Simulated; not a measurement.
# SiH₂SeBrOF: two torsions

How does the energy of BrFH2OSeSi, SMILES O[Si](F)([SeH])Br change over two coordinates at once? A grid of runs gives the map.

The runs use an electronic-structure code; RKS PBE-D4/def2-SVP.

## (1) Where the work starts

7 atoms, charge 0, spin multiplicity 1.

Atoms are counted from 1 here; the program's logs count them from 0.

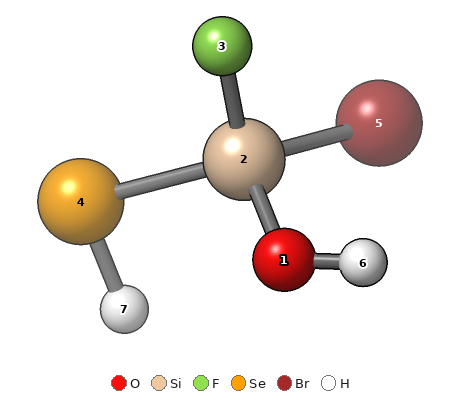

The starting geometry (colours as in the key); atoms are numbered from 1 in the order of the file.

As a file:

```mol
BrFH2OSeSi
  3D, bonds by distance, orders not assigned

  7  6  0  0  0  0  0  0  0  0999 V2000
   -1.0112   -1.0272   -0.2546 O   0  0
    0.4076   -0.2032   -0.0239 Si  0  0
    1.6369   -1.2160    0.3230 F   0  0
    0.2380    1.1569    1.7747 Se  0  0
    0.9584    0.8204   -1.9348 Br  0  0
   -1.1540   -1.3457   -1.1652 H   0  0
   -1.0143    1.7468    1.2351 H   0  0
  1  2  8  0
  1  6  8  0
  2  3  8  0
  2  4  8  0
  2  5  8  0
  4  7  8  0
M  END
```

This geometry comes from a loose relaxation at PBE in a small basis, which is not shown.

## (2) Relaxing the molecule

input.yaml reads:

```yaml
crystal:
  periodic: [false, false, false]
  atoms:
    - { symbol: O, position_ang: [-1.011248, -1.027202, -0.254559] }
    - { symbol: Si, position_ang: [0.40761, -0.203237, -0.023875] }
    - { symbol: F, position_ang: [1.636886, -1.216023, 0.322962] }
    - { symbol: Se, position_ang: [0.23796, 1.156945, 1.774651] }
    - { symbol: Br, position_ang: [0.958369, 0.820381, -1.934785] }
    - { symbol: H, position_ang: [-1.154014, -1.345748, -1.165238] }
    - { symbol: H, position_ang: [-1.014262, 1.746783, 1.235144] }
basis:
  gaussian: { orbitals: def2-SVP }
hamiltonian:
  xc: pbe
  dispersion: d4
output:
  forces: true
relax:
  f_tol: 0.003
  max_steps: 120
```

Command:

```
dft run input.yaml --threads 1 --pin off --max-ram 2560MiB --backend cpu --events-out ev --progress --plain --runs-dir out
```

Log, cut to the lines that bear on the results:

```text
Warning: RAYON_NUM_THREADS=1 ignored (pool sized by the plan → 1); use --threads N
[...]
Functional definition: PBE
[...]
1294 factors; their error is unknown
[...]
mean field -148023.22941807 eV, -5439.7533473654 hartree, gradient 5.9e-5 eV, S^2 0.000000; 0 other end points of the search recorded, 0 dependent functions left out
[...]
reference -148023.22944872 eV, -5439.7533484918 hartree; 51, 51 occupied and 69, 69 virtual orbitals, 1294 factors
relax step   1: F+E_penalty+E_count = -148023.46898428 eV  Δ(F+E_penalty+E_count) = +0.000e0 eV  max|allowed force component| = 1.994e-2 eV/Å  Δτ_max = 0.0000 Å  (27 SCF iters, accepted)
[...]
relax step   3: F+E_penalty+E_count = -148023.46901281 eV  Δ(F+E_penalty+E_count) = -1.652e-5 eV  max|allowed force component| = 8.327e-3 eV/Å  Δτ_max = 0.0031 Å  (19 SCF iters, accepted)
[...]
relax step   5: F+E_penalty+E_count = -148023.46902112 eV  Δ(F+E_penalty+E_count) = -4.850e-6 eV  max|allowed force component| = 4.887e-3 eV/Å  Δτ_max = 0.0024 Å  (19 SCF iters, accepted)
[...]
relax step   7: F+E_penalty+E_count = -148023.46903041 eV  Δ(F+E_penalty+E_count) = -4.892e-6 eV  max|allowed force component| = 9.514e-3 eV/Å  Δτ_max = 0.0043 Å  (22 SCF iters, accepted)
[...]
relax step   8: F+E_penalty+E_count = -148023.46903315 eV  Δ(F+E_penalty+E_count) = -2.746e-6 eV  max|allowed force component| = 5.042e-3 eV/Å  Δτ_max = 0.0033 Å  (22 SCF iters, accepted)
[...]
relax step   9: F+E_penalty+E_count = -148023.46903387 eV  Δ(F+E_penalty+E_count) = -7.138e-7 eV  max|allowed force component| = 6.917e-4 eV/Å  Δτ_max = 0.0010 Å  (19 SCF iters, accepted)
1294 factors; their error is unknown
[...]
mean field -148023.22947827 eV, -5439.7533495780 hartree, gradient 2.8e-5 eV, S^2 0.000000; 1 other end points of the search recorded, 0 dependent functions left out
[...]
reference -148023.22950892 eV, -5439.7533507041 hartree; 51, 51 occupied and 69, 69 virtual orbitals, 1294 factors
Total energy: -148023.46906451 eV, -5439.7621542097 hartree
Atom 0 at    -1.011780    -1.019992    -0.252536 Å, force    -0.000240    -0.000437     0.000513 eV/Å
Atom 1 at     0.411328    -0.201685    -0.024935 Å, force    -0.000511     0.000617    -0.000692 eV/Å
Atom 2 at     1.638423    -1.216911     0.321655 Å, force     0.000441    -0.000636     0.000290 eV/Å
Atom 3 at     0.240551     1.163073     1.770870 Å, force    -0.000321     0.000421     0.000167 eV/Å
Atom 4 at     0.965968     0.814744    -1.938036 Å, force    -0.000210    -0.000131     0.000009 eV/Å
Atom 5 at    -1.158619    -1.339825    -1.162191 Å, force     0.000432     0.000465    -0.000330 eV/Å
Atom 6 at    -1.024569     1.732494     1.239474 Å, force     0.000408    -0.000298     0.000043 eV/Å
Dipole moment:    -0.328670     0.050116    -0.193277 e Å
```

It took 46 s on 1 thread of Arm Neoverse V2, shared host; peak memory 0.18 GiB.

Step by step:

```
step  energy from step 1 (eV)  largest force component (eV/Å)
   1                   0.0000                          0.0199
   2                   0.0000                          0.0078
   3                   0.0000                          0.0083
   4                   0.0000                          0.0039
   5                   0.0000                          0.0049
   6                   0.0000                          0.0091
   7                   0.0000                          0.0095
   8                   0.0000                          0.0050
   9                  -0.0001                          0.0007
```

Bond lengths before and after, largest changes first:

```
   bond  before (Å)  after (Å)  change (Å)
Si2–Se4       2.261      2.262      +0.001
Si2–Br5       2.237      2.236      -0.000
 O1–Si2       1.657      1.657      +0.000
 Si2–F3       1.630      1.630      -0.000
  O1–H6       0.975      0.975      +0.000
 Se4–H7       1.486      1.486      +0.000
```

## (3) The grid

- dihedral H6–O1–Si2–Se4: 8 values from −180 to 135 °, periodic
- dihedral O1–Si2–Se4–H7: 8 values from −180 to 135 °, periodic

Nothing else is relaxed (all other coordinates rigid). Energies count from the relaxed molecule at the same level. Points are written as (first, second).

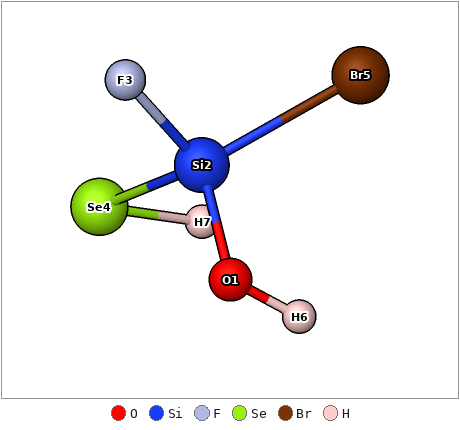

The geometry at (90°, −90°).

Of the runs on the grid, 3 are shown in the steps below; the others differ only in the two coordinates.

## (4) Grid point (135°, −45°)

input.yaml reads:

```yaml
crystal:
  periodic: [false, false, false]
  atoms:
    - { symbol: O, position_ang: [-1.01178, -1.019992, -0.252536] }
    - { symbol: Si, position_ang: [0.411328, -0.201685, -0.024935] }
    - { symbol: F, position_ang: [1.473225, -1.076323, 0.849109] }
    - { symbol: Se, position_ang: [0.04124, 1.672114, 1.186905] }
    - { symbol: Br, position_ang: [1.370929, 0.132438, -2.016979] }
    - { symbol: H, position_ang: [-1.158619, -1.339825, -1.162191] }
    - { symbol: H, position_ang: [-1.152598, 1.990575, 0.361991] }
basis:
  gaussian: { orbitals: def2-SVP }
hamiltonian:
  xc: pbe
  dispersion: d4
output:
  forces: true
```

Command:

```
dft run input.yaml --threads 1 --pin off --max-ram 2560MiB --backend cpu --events-out ev --progress --plain --runs-dir out
```

Log, cut to the lines that bear on the results:

```text
Warning: RAYON_NUM_THREADS=1 ignored (pool sized by the plan → 1); use --threads N
[...]
[... 1 set-up line as earlier in the session ...]
[...]
1294 factors; their error is unknown
[...]
mean field -148023.21650808 eV, -5439.7528729320 hartree, gradient 5.9e-5 eV, S^2 0.000000; 0 other end points of the search recorded, 0 dependent functions left out
[...]
reference -148023.21653857 eV, -5439.7528740527 hartree; 51, 51 occupied and 69, 69 virtual orbitals, 1294 factors
Total energy: -148023.45622374 eV, -5439.7616823201 hartree
Atom 0 at    -1.011780    -1.019992    -0.252536 Å, force    -0.023108     0.002685    -0.072114 eV/Å
Atom 1 at     0.411328    -0.201685    -0.024935 Å, force     0.020137    -0.010547     0.020831 eV/Å
Atom 2 at     1.473225    -1.076323     0.849109 Å, force    -0.068484     0.016599    -0.026427 eV/Å
Atom 3 at     0.041240     1.672114     1.186905 Å, force     0.032830     0.053457     0.053508 eV/Å
Atom 4 at     1.370929     0.132438    -2.016979 Å, force    -0.016301     0.003996    -0.019035 eV/Å
Atom 5 at    -1.158619    -1.339825    -1.162191 Å, force     0.046122    -0.052029     0.043960 eV/Å
Atom 6 at    -1.152598     1.990575     0.361991 Å, force     0.008804    -0.014161    -0.000724 eV/Å
Dipole moment:    -0.330293     0.063969    -0.297267 e Å
```

Run time: 3.9 s. Hardware: 1 thread of Arm Neoverse V2, shared host; peak memory 0.16 GiB.

On the map this point reads 104 cm⁻¹.

## (5) Grid point (90°, −90°)

input.yaml reads:

```yaml
crystal:
  periodic: [false, false, false]
  atoms:
    - { symbol: O, position_ang: [-1.01178, -1.019992, -0.252536] }
    - { symbol: Si, position_ang: [0.411328, -0.201685, -0.024935] }
    - { symbol: F, position_ang: [0.923011, -0.305788, 1.519058] }
    - { symbol: Se, position_ang: [0.103119, 2.00695, -0.403861] }
    - { symbol: Br, position_ang: [1.997741, -1.164686, -1.272587] }
    - { symbol: H, position_ang: [-1.158619, -1.339825, -1.162191] }
    - { symbol: H, position_ang: [0.443532, 1.82591, -1.838606] }
basis:
  gaussian: { orbitals: def2-SVP }
hamiltonian:
  xc: pbe
  dispersion: d4
output:
  forces: true
```

Command:

```
dft run input.yaml --threads 1 --pin off --max-ram 2560MiB --backend cpu --events-out ev --progress --plain --runs-dir out
```

Log, cut to the lines that bear on the results:

```text
Warning: RAYON_NUM_THREADS=1 ignored (pool sized by the plan → 1); use --threads N
[...]
[... 1 set-up line as earlier in the session ...]
[...]
1294 factors; their error is unknown
[...]
mean field -148023.09451968 eV, -5439.7483899413 hartree, gradient 5.2e-5 eV, S^2 0.000000; 0 other end points of the search recorded, 0 dependent functions left out
[...]
reference -148023.09454976 eV, -5439.7483910467 hartree; 51, 51 occupied and 69, 69 virtual orbitals, 1294 factors
Total energy: -148023.33566640 eV, -5439.7572519197 hartree
Atom 0 at    -1.011780    -1.019992    -0.252536 Å, force     0.065121    -0.225010     0.223928 eV/Å
Atom 1 at     0.411328    -0.201685    -0.024935 Å, force     0.191077    -0.053814    -0.077724 eV/Å
Atom 2 at     0.923011    -0.305788     1.519058 Å, force    -0.422428    -0.138290    -0.125146 eV/Å
Atom 3 at     0.103119     2.006950    -0.403861 Å, force     0.201182     0.343215    -0.072413 eV/Å
Atom 4 at     1.997741    -1.164686    -1.272587 Å, force    -0.009034     0.099604    -0.076310 eV/Å
Atom 5 at    -1.158619    -1.339825    -1.162191 Å, force     0.013249    -0.030192     0.124023 eV/Å
Atom 6 at     0.443532     1.825910    -1.838606 Å, force    -0.039168     0.004488     0.003642 eV/Å
Dipole moment:    -0.172295    -0.018533    -0.498282 e Å
```

It took 4.3 s on 1 thread of Arm Neoverse V2, shared host; peak memory 0.16 GiB.

Energy on the map's scale: 1076 cm⁻¹.

## (6) Point (−45°, 0°)

input.yaml reads:

```yaml
crystal:
  periodic: [false, false, false]
  atoms:
    - { symbol: O, position_ang: [-1.01178, -1.019992, -0.252536] }
    - { symbol: Si, position_ang: [0.411328, -0.201685, -0.024935] }
    - { symbol: F, position_ang: [0.379879, 1.265475, -0.734178] }
    - { symbol: Se, position_ang: [2.110382, -1.311311, -1.024231] }
    - { symbol: Br, position_ang: [0.68034, 0.170662, 2.163603] }
    - { symbol: H, position_ang: [-1.158619, -1.339825, -1.162191] }
    - { symbol: H, position_ang: [1.172007, -2.365655, -1.487871] }
basis:
  gaussian: { orbitals: def2-SVP }
hamiltonian:
  xc: pbe
  dispersion: d4
output:
  forces: true
```

Command:

```
dft run input.yaml --threads 1 --pin off --max-ram 2560MiB --backend cpu --events-out ev --progress --plain --runs-dir out
```

Log, cut to the lines that bear on the results:

```text
Warning: RAYON_NUM_THREADS=1 ignored (pool sized by the plan → 1); use --threads N
[...]
[... 1 set-up line as earlier in the session ...]
[...]
1294 factors; their error is unknown
[...]
mean field -148023.10313780 eV, -5439.7487066511 hartree, gradient 3.4e-5 eV, S^2 0.000000; 0 other end points of the search recorded, 0 dependent functions left out
[...]
reference -148023.10316781 eV, -5439.7487077539 hartree; 51, 51 occupied and 69, 69 virtual orbitals, 1294 factors
Total energy: -148023.34290096 eV, -5439.7575177847 hartree
Atom 0 at    -1.011780    -1.019992    -0.252536 Å, force    -0.130038     0.021488     0.103420 eV/Å
Atom 1 at     0.411328    -0.201685    -0.024935 Å, force    -0.064877     0.109628     0.186444 eV/Å
Atom 2 at     0.379879     1.265475    -0.734178 Å, force    -0.116186     0.127115     0.089850 eV/Å
Atom 3 at     2.110382    -1.311311    -1.024231 Å, force     0.392451    -0.196474    -0.098611 eV/Å
Atom 4 at     0.680340     0.170662     2.163603 Å, force    -0.073910    -0.125045    -0.415435 eV/Å
Atom 5 at    -1.158619    -1.339825    -1.162191 Å, force    -0.037221     0.083769     0.049790 eV/Å
Atom 6 at     1.172007    -2.365655    -1.487871 Å, force     0.029780    -0.020481     0.084541 eV/Å
Dipole moment:    -0.105069    -0.371694    -0.343603 e Å
```

Wall time 4.2 s (1 thread of Arm Neoverse V2, shared host); peak memory 0.16 GiB.

On the map this point reads 1018 cm⁻¹.

## (7) All points together

64 points were computed. Energies in cm⁻¹, from the relaxed molecule at the same level:

| dihedral O1–Si2–Se4–H7 (°) ↓, dihedral H6–O1–Si2–Se4 (°) → | −180 | −135 | −90 | −45 | 0 | 45 | 90 | 135 |
| --- | --- | --- | --- | --- | --- | --- | --- | --- |
| 135 | 287 | 833 | 741 | 357 | 676 | 1158 | 805 | 152 |
| 90 | 389 | 921 | 1199 | 822 | 650 | 1051 | 1116 | 569 |
| 45 | 489 | 761 | 1155 | 1251 | 1072 | 957 | 924 | 660 |
| 0 | 404 | 659 | 789 | 1018 | 1485 | 1327 | 786 | 363 |
| −45 | 133 | 583 | 549 | 287 | 693 | 1176 | 782 | 104 |
| −90 | 278 | 738 | 983 | 632 | 537 | 1004 | 1076 | 508 |
| −135 | 523 | 677 | 1034 | 1103 | 933 | 900 | 974 | 771 |
| −180 | 300 | 478 | 465 | 546 | 881 | 859 | 472 | 180 |

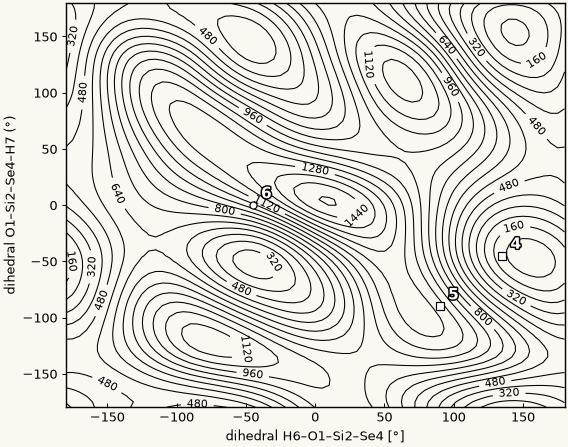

The map; numbers mark the steps of this session that print a point's run. In the figure: contour lines labelled in cm⁻¹. Between grid points the surface is interpolated.

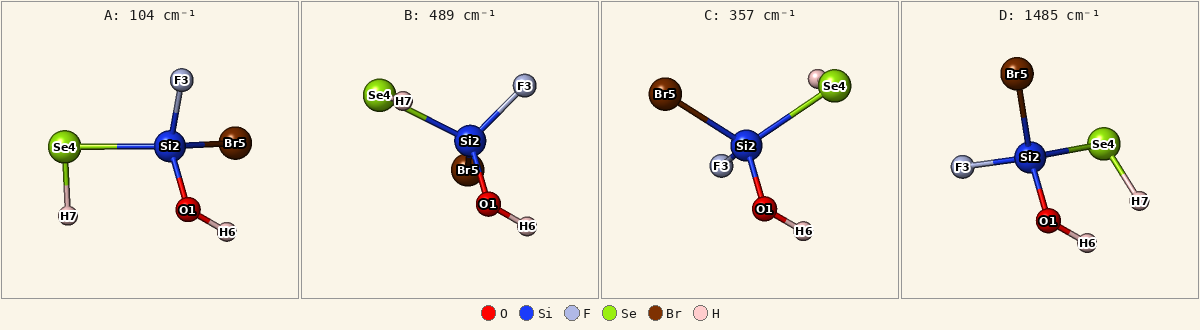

Structures on the grid, at one scale: A at (135°, −45°); B at (−180°, 45°); C at (−45°, 135°); D at (0°, 0°).

The dipole moment (D) at each point:

```csv
"dihedral O1–Si2–Se4–H7 (°) ↓, dihedral H6–O1–Si2–Se4 (°) →",−180,−135,−90,−45,0,45,90,135
135,0.79,1.40,1.78,1.98,2.08,1.86,1.44,0.91
90,1.18,1.76,2.09,2.22,2.29,2.05,1.60,1.15
45,1.51,1.92,2.21,2.35,2.52,2.45,2.09,1.64
0,1.68,1.88,2.22,2.48,2.74,2.78,2.52,2.04
−45,1.59,1.54,1.90,2.36,2.75,2.83,2.63,2.16
−90,1.36,1.09,1.41,1.97,2.52,2.69,2.53,2.07
−135,1.04,0.77,1.10,1.61,2.16,2.35,2.19,1.75
−180,0.71,0.95,1.36,1.69,2.00,2.02,1.75,1.25
```

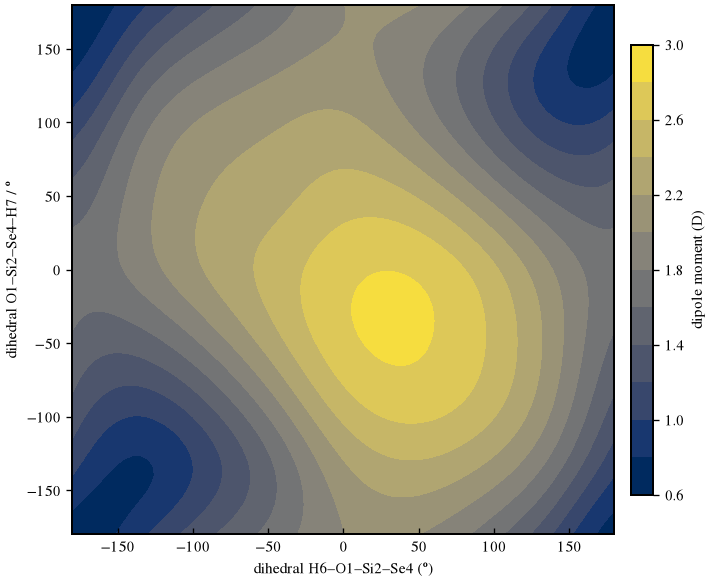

The dipole moment over the grid. Drawn: filled contours. Between grid points the surface is interpolated.

The largest force on an atom (eV/Å) at each point:

| dihedral O1–Si2–Se4–H7 (°) ↓, dihedral H6–O1–Si2–Se4 (°) → | −180 | −135 | −90 | −45 | 0 | 45 | 90 | 135 |
| --- | --- | --- | --- | --- | --- | --- | --- | --- |
| 135 | 0.29 | 0.36 | 0.35 | 0.42 | 0.44 | 0.44 | 0.31 | 0.18 |
| 90 | 0.32 | 0.47 | 0.57 | 0.54 | 0.56 | 0.61 | 0.53 | 0.32 |
| 45 | 0.38 | 0.46 | 0.58 | 0.63 | 0.62 | 0.61 | 0.55 | 0.42 |
| 0 | 0.27 | 0.31 | 0.39 | 0.45 | 0.49 | 0.48 | 0.38 | 0.23 |
| −45 | 0.13 | 0.20 | 0.32 | 0.40 | 0.34 | 0.37 | 0.33 | 0.08 |
| −90 | 0.18 | 0.32 | 0.42 | 0.44 | 0.40 | 0.49 | 0.46 | 0.23 |
| −135 | 0.34 | 0.42 | 0.43 | 0.48 | 0.45 | 0.55 | 0.50 | 0.33 |
| −180 | 0.35 | 0.35 | 0.31 | 0.39 | 0.37 | 0.45 | 0.39 | 0.28 |

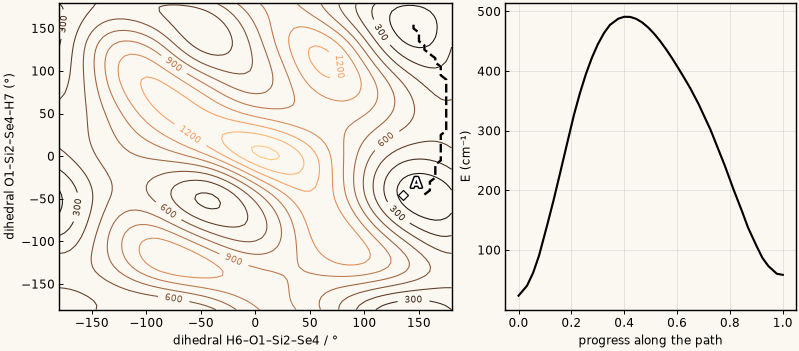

The easiest path on the interpolated surface, from its minimum near A. Drawn: contour lines labelled in cm⁻¹, a line along the lowest path, the energy along the path at the right. Between grid points the surface is interpolated.

## (8) Outcome

| quantity | value |
| --- | --- |
| lowest point | (135°, −45°), 104 cm⁻¹ |
| highest computed point | (0°, 0°), 1382 cm⁻¹ above the lowest |
| dipole moment (D) | 0.71 at (−180°, −180°) to 2.83 at (45°, −45°); 2.16 at the lowest point |
| largest force on an atom (eV/Å) | 0.08 at (135°, −45°) to 0.63 at (−45°, 45°); 0.08 at the lowest point |
| time for the whole task | 12 min on 1 thread, shared host |

**Reading.** The lowest computed point is at (135°, −45°), 104 cm⁻¹ from the relaxed molecule at the same level. There are further wells near (135°, 135°) (48 cm⁻¹ above the lowest at that grid point); (−45°, −45°) (184 cm⁻¹ above the lowest at that grid point); (−45°, 135°) (253 cm⁻¹ above the lowest at that grid point). The highest computed point, (0°, 0°), lies 1382 cm⁻¹ above the lowest. On the interpolated surface the easiest way out of the lowest well to the well at (135°, 135°) passes a barrier of about 470 cm⁻¹. Round the minimum the valley is somewhat tilted: raising dihedral H6–O1–Si2–Se4 shifts the best value of dihedral O1–Si2–Se4–H7 downwards (coupling k₁₂/√(k₁₁k₂₂) about 0.3).
